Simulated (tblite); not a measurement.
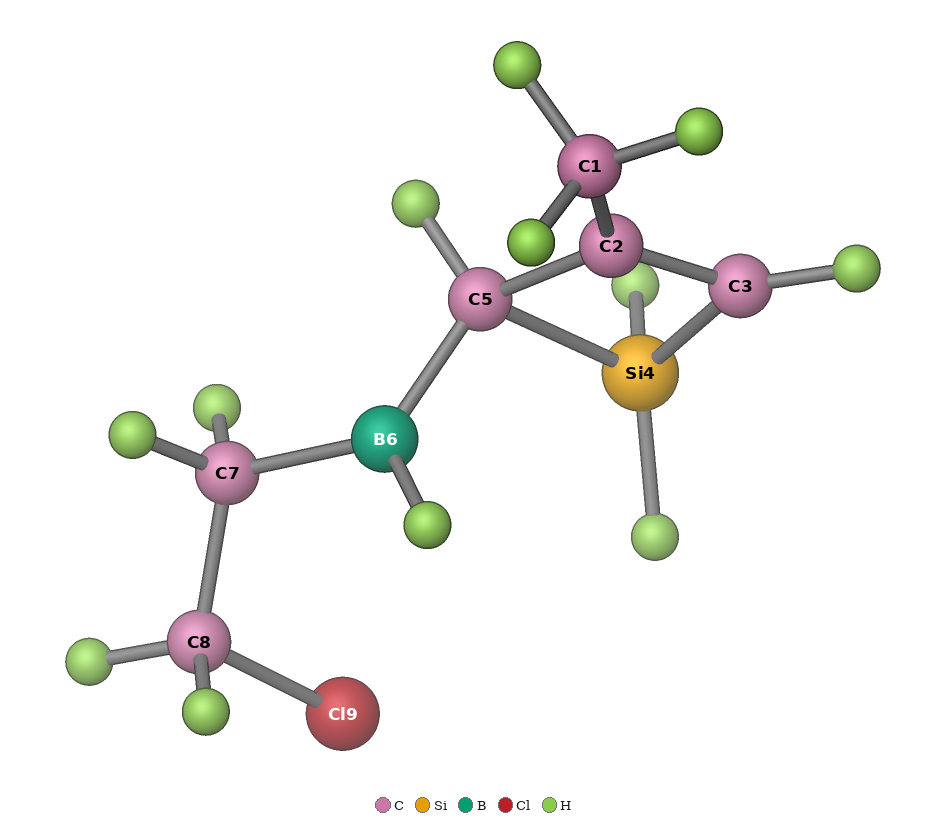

Atoms fade into the background with distance from the viewer. Computed geometry: GFN2-xTB optimisation. A GFN2-xTB frequency run at this geometry shows a minimum.

How is the 4-membered ring C2–C3–Si4–C5 puckered?

It is planar. The Cremer–Pople amplitude Q is 0.01 Å.

Give the torsion angles round the ring, beginning with the bond from its second to its third atom.

−1°, 1°, −1°, 1°.

Run time: the GFN2-xTB harmonic vibrations run behind this (21 atoms in its input) took 1.9 s (wall time) on one thread of Arm Neoverse N1, with a peak memory of 0.18 GiB. The host was shared with other jobs, which can slow a run.
